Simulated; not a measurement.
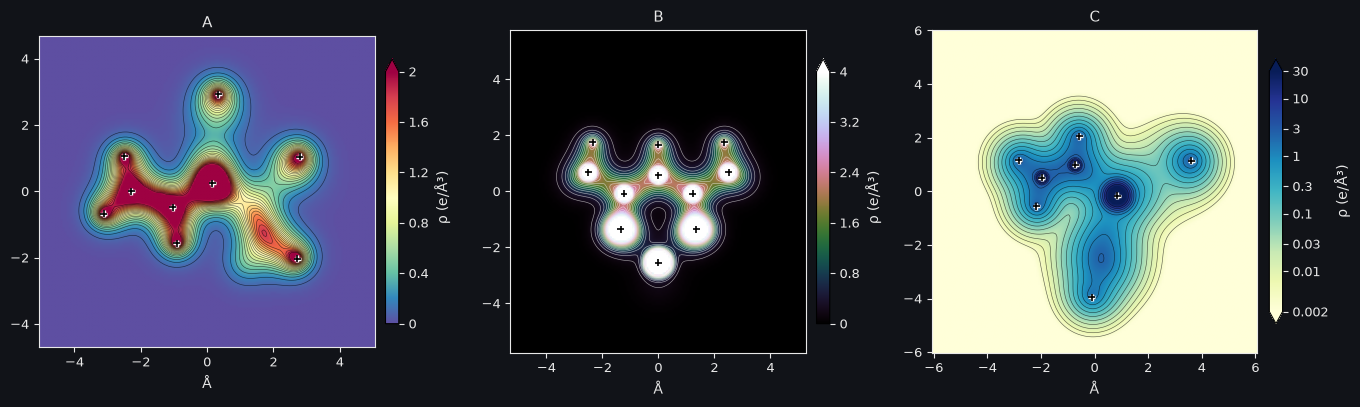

The total electron density of 3 systems, each on a plane through atoms (crosses mark nuclei in the plane).

Level of theory: RKS PBE0-D4/def2-TZVPP.

System 1: C5H7AlClFO2 (SMILES CC1=CC(C)=[O+][Al-]([F])([Cl])[O]1), the plane of atoms C4, C3 and H14. Geometry: PBE0-D4/def2-TZVP.

```xyz
17

C     1.5717   -2.0844   -0.5196
C     0.9011   -0.8416   -0.0500
C    -0.3759   -0.5051   -0.4971
C    -1.0561    0.6370   -0.0767
C    -2.4269    0.9354   -0.5732
O    -0.5723    1.4887    0.7437
Al    1.0649    1.4378    1.4846
F     0.9371    1.2978    3.1222
Cl    2.2555    3.0008    0.7428
O     1.5740   -0.1326    0.7728
H     0.9535   -2.6554   -1.2092
H     1.8248   -2.7004    0.3468
H     2.5137   -1.8161   -1.0045
H    -0.8670   -1.1677   -1.1943
H    -2.7942    0.1769   -1.2612
H    -2.4194    1.9098   -1.0680
H    -3.1036    1.0184    0.2809
```

System 2: C6H15NSi (SMILES C=CN([SiH3])C(C)(C)C), the plane of atoms C1, C2 and H11. Geometry: PBE0-D4/def2-TZVP.

```
atom    x (Å)    y (Å)    z (Å)
   C  -0.3680  -2.2844  -1.8086
   C  -0.3181  -1.5790  -0.6788
   N   0.2683  -0.3339  -0.4857
  Si   1.6845   0.1163  -1.3913
   C  -0.2664   0.4819   0.6315
   C   0.2151  -0.0786   1.9683
   C  -1.7932   0.4977   0.5777
   C   0.2148   1.9215   0.4843
   H  -0.8034  -3.2742  -1.8019
   H   0.0247  -1.9170  -2.7490
   H  -0.7652  -2.0100   0.2142
   H   2.1952  -1.1034  -2.0557
   H   1.4196   1.1541  -2.4257
   H   2.7409   0.6529  -0.4910
   H   1.3060  -0.0544   2.0213
   H  -0.1830   0.5080   2.8000
   H  -0.1079  -1.1127   2.1065
   H  -2.1359   0.8633  -0.3926
   H  -2.1843   1.1577   1.3552
   H  -2.2232  -0.4922   0.7355
   H  -0.2167   2.5327   1.2791
   H  -0.0997   2.3438  -0.4731
   H   1.3004   2.0033   0.5654
```

System 3: C8H12Ge (SMILES C=[CH][Ge]([CH]=C)([CH]=C)[CH]=C), the plane of atoms Ge3, C6 and H16. Geometry: PBE0-D4/def2-TZVP.

```xyz
21

C    -1.4144    2.0004   -0.8392
C    -0.1718    1.5510   -0.7064
Ge    0.2568   -0.0994    0.2254
C     1.7783    0.1880    1.4011
C     2.2929    1.3853    1.6562
C    -1.2832   -0.6739    1.2668
C    -2.0614   -1.6884    0.9081
C     0.6855   -1.4817   -1.0742
C     0.3907   -1.3755   -2.3646
H    -1.6429    2.9139   -1.3825
H    -2.2618    1.4715   -0.4107
H     0.6403    2.1156   -1.1607
H     2.2263   -0.6830    1.8768
H     1.8869    2.2913    1.2146
H     3.1434    1.5183    2.3200
H    -1.5120   -0.1319    2.1826
H    -2.9210   -1.9939    1.4994
H    -1.8722   -2.2600    0.0033
H     1.1881   -2.3817   -0.7245
H     0.6365   -2.1569   -3.0792
H    -0.1098   -0.4980   -2.7654
```

**Which map belongs to which system?**

Panel A is system 2, C6H15NSi: the plane holds C, N and H. C–C (1.33 Å): ρ is about 2.4 e/Å³ halfway. Panel B is system 1, C5H7AlClFO2: the plane holds C, O, Al and H. C–O (1.28 Å): ρ is about 2.8 e/Å³ halfway. Panel C is system 3, C8H12Ge: the plane holds Ge, C and H. C–C (1.33 Å): ρ is about 2.4 e/Å³ halfway.

Time and hardware: 3 timed runs behind this (PBE0-D4/def2-TZVPP single point; inputs of 17 to 23 atoms) took 3.7 to 14 s of wall time each, on one NVIDIA H100 GPU, with 4 threads of AMD EPYC 7R13. Launch command of the longest: `dft run in.yaml --threads 4 --pin off --events-out ev --progress --plain --max-ram 66560MiB --backend cuda --devices 0, --max-vram 37GiB`. The hosts and some GPUs were shared, and the program was a development build.
